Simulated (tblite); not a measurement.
C₇H₁₈PSi (charge +1): geometry relaxation

C₇H₁₈PSi, charge +1, computed with GFN2-xTB geometry optimisation, gas phase (tblite 0.8.0).

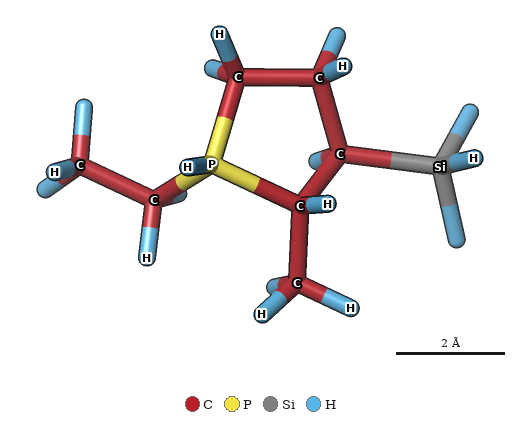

Fig. 1: The input geometry (stick view, seen on its broad side).

Input
```
{"job": {"kind": "relax", "xc": "GFN2-xTB", "basis": "xTB"}, "charge": 1, "multiplicity": 1}
C      3.449700     0.025100    -0.285700
C      2.053200     0.654200    -0.259300
P      0.930600    -0.246600     0.828300
C      0.512400    -1.730600    -0.133500
C     -1.001200    -1.715800    -0.320500
C     -1.404400    -0.239100    -0.572200
Si    -3.262900     0.000500    -0.766400
C     -0.723200     0.548700     0.599600
C     -0.666100     2.048300     0.398400
H      3.862900    -0.016500     0.726800
H      4.108300     0.610600    -0.923600
H      3.395400    -0.997600    -0.669800
H      1.645500     0.700600    -1.254500
H      2.152300     1.675700     0.116700
H      1.308000    -0.418000     2.170100
H      1.017200    -1.717200    -1.082600
H      0.832300    -2.633100     0.414500
H     -1.492300    -2.103600     0.575800
H     -1.288800    -2.361700    -1.155100
H     -0.932300     0.083300    -1.506700
H     -3.571700     1.426800    -1.053400
H     -3.956000    -0.397200     0.491500
H     -3.756300    -0.835000    -1.868100
H     -1.273300     0.332500     1.530300
H     -0.065000     2.517500     1.187800
H     -1.677300     2.499600     0.440100
H     -0.216800     2.314900    -0.564000
```

The first line tells a small driver script what to run in tblite; the rest is the geometry in Å.

Machine: 1 CPU thread, shared host.

Command:
```bash
OMP_NUM_THREADS=1 python <driver script> task.json out
```

Output
```
step      E/eV     max force
  0    -762.12945    1.658
  1    -762.28591    0.810
  2    -762.33944    0.748
  3    -762.38289    0.638
  4    -762.41394    0.425
  5    -762.43127    0.233
  6    -762.43853    0.226
  7    -762.44450    0.207
  8    -762.45154    0.207
  9    -762.45925    0.193
 10    -762.46625    0.173
 11    -762.47188    0.188
 12    -762.47619    0.120
 13    -762.47968    0.109
 14    -762.48272    0.119
 15    -762.48546    0.153
 16    -762.48807    0.110
 17    -762.49047    0.090
 18    -762.49260    0.088
 19    -762.49458    0.134
 20    -762.49651    0.120
 21    -762.49816    0.075
 22    -762.49936    0.066
 23    -762.50024    0.068
 24    -762.50102    0.072
 25    -762.50174    0.058
 26    -762.50230    0.042
 27    -762.50266    0.046
 28    -762.50297    0.042
 29    -762.50332    0.051
 30    -762.50372    0.051
 31    -762.50410    0.039
 32    -762.50442    0.033
 33    -762.50473    0.039
 34    -762.50509    0.042
 35    -762.50551    0.042
 36    -762.50591    0.041
 37    -762.50624    0.038
 38    -762.50651    0.030
 39    -762.50679    0.030
 40    -762.50711    0.044
 41    -762.50744    0.041
 42    -762.50771    0.035
 43    -762.50794    0.030
 44    -762.50815    0.031
 45    -762.50835    0.030
 46    -762.50852    0.028
 47    -762.50864    0.023
 48    -762.50876    0.031
 49    -762.50890    0.033
 50    -762.50906    0.031
 51    -762.50921    0.027
 52    -762.50935    0.027
 53    -762.50950    0.035
 54    -762.50965    0.028
 55    -762.50979    0.027
 56    -762.50992    0.021
 57    -762.51006    0.031
 58    -762.51021    0.033
 59    -762.51036    0.024
 60    -762.51048    0.020
 61    -762.51058    0.022
 62    -762.51068    0.030
 63    -762.51078    0.023
 64    -762.51085    0.015
 65    -762.51092    0.016
 66    -762.51098    0.025
 67    -762.51106    0.029
 68    -762.51114    0.020
 69    -762.51119    0.013
 70    -762.51124    0.013
 71    -762.51130    0.020
 72    -762.51139    0.026
 73    -762.51150    0.025
 74    -762.51161    0.019
 75    -762.51172    0.024
 76    -762.51184    0.029
 77    -762.51200    0.032
 78    -762.51218    0.030
 79    -762.51236    0.029
 80    -762.51254    0.029
 81    -762.51273    0.034
 82    -762.51292    0.033
 83    -762.51305    0.025
 84    -762.51312    0.017
 85    -762.51319    0.015
 86    -762.51326    0.021
 87    -762.51334    0.019
 88    -762.51342    0.020
 89    -762.51348    0.019
 90    -762.51354    0.021
 91    -762.51361    0.017
 92    -762.51368    0.018
 93    -762.51376    0.022
 94    -762.51382    0.017
 95    -762.51388    0.021
 96    -762.51394    0.017
 97    -762.51399    0.019
 98    -762.51404    0.016
 99    -762.51407    0.013
100    -762.51410    0.009
```

Trajectory as extended XYZ (Å, eV, eV/Å), 8 of the 101 frames kept, from step=0 to step=100
```
27
Properties=species:S:1:pos:R:3:forces:R:3 step=0 energy=-762.12945
C     3.4497    0.0251   -0.2857   -0.1220  -0.3030   0.1140
C     2.0532    0.6542   -0.2593    1.2340   0.4790   0.8850
P     0.9306   -0.2466    0.8283   -0.9810   0.3110  -1.1970
C     0.5124   -1.7306   -0.1335    0.0960  -1.1560   1.1690
C    -1.0012   -1.7158   -0.3205   -0.3960   0.5190  -0.2060
C    -1.4044   -0.2391   -0.5722    1.4200  -0.4180   0.7470
Si   -3.2629    0.0005   -0.7664   -1.5370   0.3910   0.1920
C    -0.7232    0.5487    0.5996   -0.8100  -0.3800   0.0870
C    -0.6661    2.0483    0.3984   -0.0920   0.6500   0.0730
H     3.8629   -0.0165    0.7268    0.0470   0.0570  -0.2350
H     4.1083    0.6106   -0.9236    0.0040  -0.0940   0.0880
H     3.3954   -0.9976   -0.6698    0.1380   0.1590   0.0110
H     1.6455    0.7006   -1.2545   -0.4060  -0.1150  -0.3380
H     2.1523    1.6757    0.1167   -0.0410   0.1270  -0.0110
H     1.3080   -0.4180    2.1701    0.0650   0.0310  -0.5470
H     1.0172   -1.7172   -1.0826    0.3430   0.1420  -0.3850
H     0.8323   -2.6331    0.4145   -0.0420   0.0760  -0.2690
H    -1.4923   -2.1036    0.5758   -0.0480   0.1380  -0.0580
H    -1.2888   -2.3617   -1.1551    0.0550   0.1420   0.0920
H    -0.9323    0.0833   -1.5067    0.0610  -0.0460   0.0340
H    -3.5717    1.4268   -1.0534    0.2540  -0.4070   0.0950
H    -3.9560   -0.3972    0.4915    0.3860   0.1010  -0.3110
H    -3.7563   -0.8350   -1.8681    0.2470   0.0460   0.1050
H    -1.2733    0.3325    1.5303   -0.0770   0.0520  -0.1270
H    -0.0650    2.5175    1.1878   -0.1910  -0.0450  -0.1380
H    -1.6773    2.4996    0.4401    0.5740  -0.3720  -0.0460
H    -0.2168    2.3149   -0.5640   -0.1800  -0.0860   0.1740
27
Properties=species:S:1:pos:R:3:forces:R:3 step=14 energy=-762.48272
C     3.4801    0.0177   -0.2659   -0.0250   0.0050   0.0080
C     2.1202    0.7121   -0.2531   -0.0170   0.0000   0.0420
P     0.8787   -0.2102    0.7036    0.0090  -0.0430  -0.0540
C     0.4917   -1.7889   -0.1189   -0.0200   0.0100   0.0420
C    -1.0371   -1.7140   -0.3186   -0.0070  -0.0030   0.0040
C    -1.4106   -0.2498   -0.5519    0.1110  -0.0400   0.0160
Si   -3.3112    0.0016   -0.7506    0.0560   0.0140   0.0110
C    -0.8011    0.5487    0.6087    0.0890  -0.0540  -0.0020
C    -0.7125    2.0557    0.4086   -0.0040   0.0110   0.0010
H     3.9186   -0.0274    0.7288   -0.0530   0.0050   0.0120
H     4.1593    0.5780   -0.9038    0.0170  -0.0360  -0.0020
H     3.4016   -0.9958   -0.6549    0.0280   0.0080   0.0000
H     1.7179    0.7840   -1.2703    0.0310   0.0210  -0.0010
H     2.1998    1.7247    0.1508    0.0340  -0.0090   0.0290
H     1.3507   -0.3967    1.9954   -0.0110   0.0110  -0.0960
H     1.0129   -1.8011   -1.0827   -0.0450   0.0040   0.0290
H     0.8140   -2.6649    0.4478   -0.0460   0.0620   0.0130
H    -1.5474   -2.0908    0.5691    0.0170   0.0200   0.0260
H    -1.3416   -2.3384   -1.1571    0.0280   0.0160  -0.0120
H    -0.9178    0.0752   -1.4752   -0.0260   0.0100  -0.0290
H    -3.5030    1.4158   -1.0332   -0.0540   0.0840  -0.0220
H    -3.8831   -0.3961    0.5296   -0.0490  -0.0210   0.0530
H    -3.6848   -0.8555   -1.8628   -0.0640  -0.0540  -0.0490
H    -1.3369    0.3297    1.5406    0.0710  -0.0380  -0.0190
H    -0.1184    2.5132    1.1977   -0.0020   0.0300   0.0190
H    -1.6984    2.5093    0.4352   -0.0580  -0.0550   0.0010
H    -0.2615    2.2901   -0.5526   -0.0070   0.0410  -0.0210
27
Properties=species:S:1:pos:R:3:forces:R:3 step=29 energy=-762.50332
C     3.4988    0.0090   -0.2572    0.0150  -0.0060   0.0120
C     2.1556    0.7324   -0.2701   -0.0080  -0.0040   0.0070
P     0.9014   -0.2032    0.6505   -0.0040  -0.0150   0.0010
C     0.4813   -1.7978   -0.1207    0.0040   0.0150   0.0060
C    -1.0467   -1.7103   -0.3197   -0.0130   0.0210  -0.0040
C    -1.4069   -0.2459   -0.5634   -0.0280  -0.0120  -0.0170
Si   -3.3156    0.0103   -0.7440    0.0270  -0.0060   0.0030
C    -0.7748    0.5472    0.5900   -0.0280  -0.0300  -0.0300
C    -0.7435    2.0579    0.4119   -0.0090   0.0040   0.0040
H     3.9013   -0.0408    0.7515    0.0060  -0.0200   0.0350
H     4.2130    0.5459   -0.8751    0.0110   0.0070  -0.0160
H     3.4104   -1.0047   -0.6425    0.0040  -0.0070  -0.0210
H     1.7838    0.8611   -1.2915    0.0110  -0.0240  -0.0240
H     2.2431    1.7235    0.1843    0.0140   0.0040  -0.0020
H     1.3865   -0.3876    1.9329   -0.0070   0.0050   0.0000
H     0.9963   -1.8666   -1.0833    0.0000   0.0130  -0.0040
H     0.7857   -2.6496    0.4892   -0.0020   0.0120  -0.0020
H    -1.5620   -2.0689    0.5729    0.0310  -0.0100   0.0070
H    -1.3553   -2.3394   -1.1532    0.0140   0.0090   0.0040
H    -0.9276    0.0696   -1.4982   -0.0070   0.0090   0.0170
H    -3.5366    1.4224   -1.0395   -0.0020  -0.0110   0.0000
H    -3.8821   -0.3880    0.5428    0.0040   0.0130   0.0070
H    -3.7154   -0.8621   -1.8413   -0.0070   0.0010   0.0090
H    -1.2755    0.2936    1.5327   -0.0080   0.0050  -0.0100
H    -0.1744    2.5344    1.2075    0.0080   0.0130   0.0210
H    -1.7542    2.4533    0.4437   -0.0290   0.0050   0.0060
H    -0.3064    2.3307   -0.5459    0.0030   0.0070  -0.0100
27
Properties=species:S:1:pos:R:3:forces:R:3 step=43 energy=-762.50794
C     3.5187   -0.0146   -0.2445    0.0000   0.0090   0.0080
C     2.1808    0.7228   -0.2796    0.0110  -0.0020  -0.0050
P     0.9018   -0.1863    0.6369    0.0090   0.0280   0.0030
C     0.4880   -1.7806   -0.1315    0.0190   0.0100   0.0110
C    -1.0409   -1.7045   -0.3263    0.0110  -0.0060  -0.0020
C    -1.4162   -0.2453   -0.5744    0.0070   0.0100   0.0030
Si   -3.3265    0.0073   -0.7339    0.0020  -0.0030   0.0040
C    -0.7830    0.5513    0.5746    0.0050   0.0180   0.0070
C    -0.7749    2.0653    0.4183   -0.0040   0.0030  -0.0120
H     3.8983   -0.0940    0.7721   -0.0260  -0.0040   0.0130
H     4.2498    0.5366   -0.8307    0.0040  -0.0210  -0.0030
H     3.4362   -1.0175   -0.6603   -0.0070   0.0240  -0.0010
H     1.8283    0.8370   -1.3104   -0.0070  -0.0010   0.0130
H     2.2773    1.7204    0.1595   -0.0020  -0.0130  -0.0040
H     1.3704   -0.3672    1.9259    0.0020   0.0060  -0.0050
H     1.0066   -1.8476   -1.0924   -0.0180   0.0000  -0.0070
H     0.7978   -2.6258    0.4839    0.0020  -0.0260  -0.0140
H    -1.5432   -2.0641    0.5732   -0.0080  -0.0100  -0.0090
H    -1.3435   -2.3413   -1.1549   -0.0190  -0.0050  -0.0090
H    -0.9473    0.0724   -1.5126    0.0070   0.0110  -0.0030
H    -3.5519    1.4145   -1.0493    0.0030  -0.0080  -0.0050
H    -3.8723   -0.3592    0.5715    0.0020   0.0000   0.0010
H    -3.7507   -0.8794   -1.8104    0.0030  -0.0050   0.0180
H    -1.2748    0.2829    1.5183    0.0010   0.0010   0.0020
H    -0.2130    2.5394    1.2221   -0.0100  -0.0110  -0.0140
H    -1.7931    2.4434    0.4549    0.0010  -0.0010   0.0110
H    -0.3427    2.3603   -0.5355    0.0120  -0.0030  -0.0020
27
Properties=species:S:1:pos:R:3:forces:R:3 step=57 energy=-762.51006
C     3.5174   -0.0287   -0.2293    0.0000  -0.0010   0.0010
C     2.1889    0.7228   -0.2878   -0.0010   0.0070   0.0020
P     0.9048   -0.1758    0.6300   -0.0110  -0.0150  -0.0070
C     0.4938   -1.7700   -0.1436   -0.0220  -0.0160  -0.0140
C    -1.0363   -1.7003   -0.3343    0.0060   0.0040   0.0010
C    -1.4160   -0.2410   -0.5753    0.0090   0.0020   0.0000
Si   -3.3276    0.0008   -0.7195   -0.0040   0.0000   0.0020
C    -0.7815    0.5567    0.5719   -0.0020   0.0060   0.0020
C    -0.7849    2.0707    0.4161   -0.0070  -0.0010  -0.0070
H     3.8635   -0.1311    0.7974   -0.0070  -0.0020   0.0050
H     4.2746    0.5186   -0.7847   -0.0040   0.0010  -0.0050
H     3.4311   -1.0220   -0.6652    0.0050  -0.0050   0.0020
H     1.8436    0.8309   -1.3211    0.0030  -0.0010  -0.0020
H     2.2889    1.7225    0.1432    0.0010   0.0130   0.0120
H     1.3733   -0.3471    1.9200    0.0040  -0.0170  -0.0030
H     1.0009   -1.8232   -1.1118    0.0100   0.0050   0.0110
H     0.8085   -2.6260    0.4546    0.0140   0.0170   0.0020
H    -1.5381   -2.0675    0.5629    0.0080  -0.0030  -0.0150
H    -1.3392   -2.3320   -1.1681    0.0010   0.0060   0.0210
H    -0.9499    0.0813   -1.5133   -0.0100   0.0060  -0.0120
H    -3.5561    1.3996   -1.0663   -0.0100  -0.0030  -0.0040
H    -3.8568   -0.3401    0.5998    0.0010   0.0080   0.0020
H    -3.7623   -0.9160   -1.7654   -0.0010  -0.0040   0.0040
H    -1.2694    0.2853    1.5169    0.0050   0.0010   0.0040
H    -0.2272    2.5486    1.2204   -0.0040  -0.0070  -0.0150
H    -1.8070    2.4375    0.4547    0.0000   0.0110   0.0100
H    -0.3569    2.3719   -0.5379    0.0160  -0.0130   0.0040
27
Properties=species:S:1:pos:R:3:forces:R:3 step=71 energy=-762.51130
C     3.5132   -0.0354   -0.2153   -0.0030   0.0020  -0.0010
C     2.1920    0.7279   -0.2871   -0.0010   0.0030   0.0100
P     0.9036   -0.1728    0.6225    0.0110   0.0000   0.0020
C     0.4975   -1.7625   -0.1605    0.0150   0.0110   0.0070
C    -1.0322   -1.6967   -0.3431   -0.0100   0.0030  -0.0010
C    -1.4199   -0.2376   -0.5751   -0.0080  -0.0030  -0.0090
Si   -3.3343   -0.0047   -0.7069    0.0030  -0.0010   0.0010
C    -0.7834    0.5594    0.5713    0.0020  -0.0160  -0.0090
C    -0.7840    2.0722    0.4096    0.0000  -0.0010   0.0000
H     3.8389   -0.1494    0.8172    0.0090  -0.0020  -0.0060
H     4.2852    0.5083   -0.7536   -0.0040   0.0040  -0.0010
H     3.4241   -1.0243   -0.6610    0.0090  -0.0030   0.0060
H     1.8545    0.8378   -1.3229    0.0090   0.0040   0.0070
H     2.2950    1.7264    0.1468   -0.0030   0.0020   0.0030
H     1.3778   -0.3636    1.9079   -0.0070   0.0060   0.0000
H     1.0045   -1.8089   -1.1287   -0.0010   0.0010  -0.0090
H     0.8228   -2.6154    0.4362   -0.0080  -0.0090  -0.0060
H    -1.5270   -2.0698    0.5548   -0.0070  -0.0060   0.0070
H    -1.3379   -2.3266   -1.1762   -0.0070  -0.0020  -0.0070
H    -0.9633    0.0925   -1.5152    0.0000  -0.0050  -0.0040
H    -3.5766    1.3831   -1.0873    0.0020  -0.0040   0.0010
H    -3.8481   -0.3134    0.6264   -0.0020   0.0030   0.0010
H    -3.7721   -0.9499   -1.7259   -0.0060  -0.0040   0.0060
H    -1.2681    0.2882    1.5180    0.0030   0.0100   0.0010
H    -0.2238    2.5510    1.2106    0.0060   0.0080   0.0040
H    -1.8040    2.4444    0.4475   -0.0110   0.0020   0.0040
H    -0.3542    2.3661   -0.5456    0.0110  -0.0030  -0.0060
27
Properties=species:S:1:pos:R:3:forces:R:3 step=86 energy=-762.51326
C     3.5268   -0.0352   -0.1866    0.0040  -0.0030  -0.0020
C     2.2095    0.7346   -0.2592    0.0010  -0.0010   0.0010
P     0.9011   -0.1772    0.6105   -0.0110   0.0080   0.0040
C     0.4966   -1.7536   -0.1985   -0.0100  -0.0050  -0.0060
C    -1.0366   -1.6968   -0.3603    0.0010   0.0000  -0.0010
C    -1.4369   -0.2396   -0.5817    0.0060   0.0100   0.0080
Si   -3.3560   -0.0185   -0.6757    0.0090  -0.0010   0.0020
C    -0.7843    0.5603    0.5542   -0.0010   0.0210   0.0000
C    -0.7713    2.0734    0.3835   -0.0020  -0.0010  -0.0030
H     3.8486   -0.1618    0.8454   -0.0030  -0.0010  -0.0010
H     4.3028    0.5115   -0.7159    0.0010   0.0030   0.0000
H     3.4358   -1.0188   -0.6434    0.0100  -0.0070   0.0030
H     1.8918    0.8696   -1.2982   -0.0080   0.0010   0.0060
H     2.3106    1.7227    0.1982   -0.0060   0.0040   0.0030
H     1.3483   -0.3832    1.9028    0.0030  -0.0100   0.0020
H     0.9907   -1.7737   -1.1746   -0.0050  -0.0020  -0.0030
H     0.8344   -2.6181    0.3739    0.0020  -0.0040  -0.0030
H    -1.5184   -2.0794    0.5412    0.0080   0.0060   0.0010
H    -1.3495   -2.3228   -1.1939    0.0030  -0.0070   0.0010
H    -1.0000    0.0938   -1.5300    0.0010  -0.0030   0.0040
H    -3.6083    1.3458   -1.1267    0.0010   0.0020   0.0000
H    -3.8399   -0.2505    0.6842    0.0070   0.0000   0.0050
H    -3.8217   -1.0250   -1.6216    0.0010   0.0090   0.0020
H    -1.2649    0.3029    1.5072    0.0020   0.0020  -0.0130
H    -0.2070    2.5507    1.1838   -0.0130  -0.0020  -0.0110
H    -1.7879    2.4571    0.4172    0.0070  -0.0130  -0.0040
H    -0.3340    2.3582   -0.5717   -0.0080  -0.0080   0.0070
27
Properties=species:S:1:pos:R:3:forces:R:3 step=100 energy=-762.51410
C     3.5347   -0.0343   -0.1725    0.0020   0.0000   0.0000
C     2.2163    0.7339   -0.2420    0.0050   0.0020   0.0000
P     0.8998   -0.1842    0.6078    0.0040  -0.0010  -0.0030
C     0.4958   -1.7515   -0.2201   -0.0030   0.0010   0.0000
C    -1.0382   -1.6966   -0.3663   -0.0010  -0.0040   0.0030
C    -1.4398   -0.2399   -0.5859    0.0000  -0.0050  -0.0010
Si   -3.3589   -0.0181   -0.6577   -0.0030   0.0020   0.0000
C    -0.7823    0.5617    0.5456    0.0000  -0.0030   0.0020
C    -0.7726    2.0727    0.3644    0.0010   0.0030  -0.0040
H     3.8542   -0.1659    0.8596   -0.0010  -0.0040   0.0000
H     4.3100    0.5188   -0.6964    0.0010   0.0000   0.0010
H     3.4490   -1.0155   -0.6353   -0.0010   0.0000   0.0010
H     1.9014    0.8819   -1.2800    0.0020   0.0020   0.0010
H     2.3153    1.7164    0.2282   -0.0080   0.0050  -0.0010
H     1.3353   -0.4117    1.9006   -0.0010   0.0010   0.0000
H     0.9798   -1.7556   -1.2017   -0.0020   0.0000   0.0040
H     0.8418   -2.6231    0.3368    0.0030   0.0050  -0.0060
H    -1.5095   -2.0752    0.5422    0.0010  -0.0040   0.0030
H    -1.3594   -2.3262   -1.1942    0.0010   0.0000   0.0010
H    -1.0099    0.0927   -1.5372    0.0010   0.0010  -0.0010
H    -3.6176    1.3356   -1.1365    0.0010   0.0010   0.0050
H    -3.8156   -0.2188    0.7170   -0.0020   0.0010  -0.0040
H    -3.8436   -1.0438   -1.5724    0.0000   0.0030   0.0000
H    -1.2648    0.3113    1.4989   -0.0010  -0.0050   0.0060
H    -0.2159    2.5609    1.1625    0.0020  -0.0030   0.0050
H    -1.7916    2.4494    0.3902   -0.0040   0.0010  -0.0030
H    -0.3337    2.3519   -0.5910    0.0030   0.0000  -0.0090
```

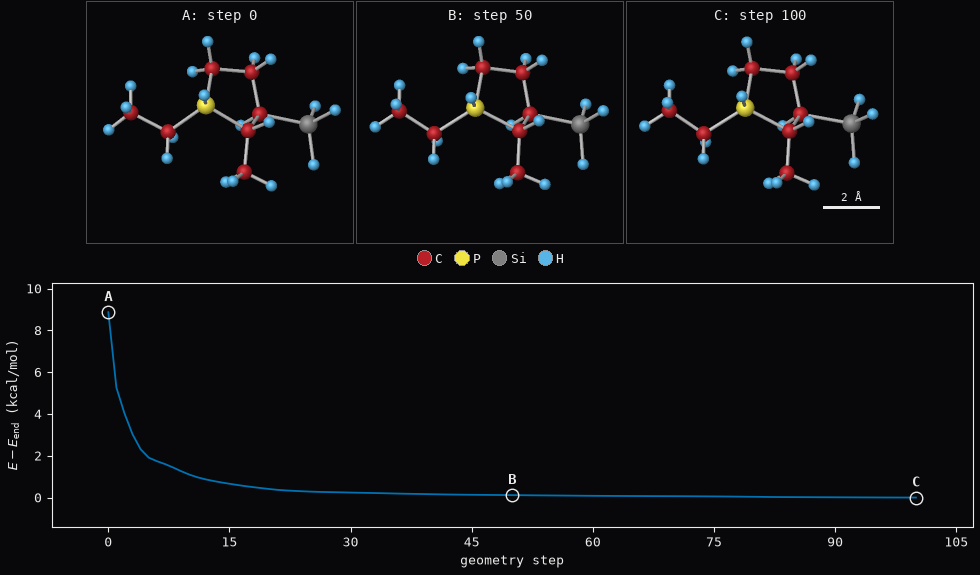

Fig. 2: Frames of the relaxation (ball-and-stick view, seen at a tilt) above the curves, on which the letters mark them (steps are counted from 0).

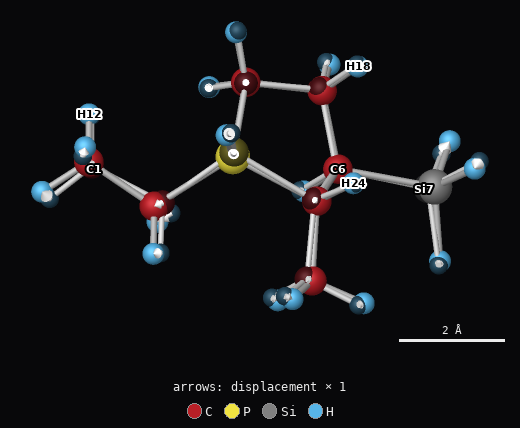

Fig. 3: Start (faint) and end (solid) with the displacements as white arrows, at true length (ball-and-stick view, seen at a tilt). The two geometries are laid on each other by the best rigid fit. The largest move after the best rigid fit is that of H23, 0.37 Å. By element the largest moves are H 0.37 Å, P 0.23 Å, C 0.18 Å, Si 0.14 Å. Among the contacts that change: C6–Si7 1.884 → 1.933 Å, C6–C8 1.568 → 1.535 Å, Si7–H21 1.487 → 1.459 Å, C5–C6 1.551 → 1.527 Å. Among the angles that change: C2–P3–H15 118.0° → 107.0°, C2–P3–C8 105.5° → 116.2°, C2–P3–C4 103.4° → 112.6°. After 100 geometry steps the energy has fallen by 8.87 kcal/mol. The largest force component goes from 1.5 to 0.009 eV/Å. (Atoms are counted from 1 in the order of the input.)

Results in brief

```tsv
quantity	value
outcome	converged
total energy	−762.5141 eV
wall time	2.5 s
peak memory	0.18 GiB
```

Hardware: one thread of Intel Xeon Platinum 8259CL. The machine was shared with other jobs.
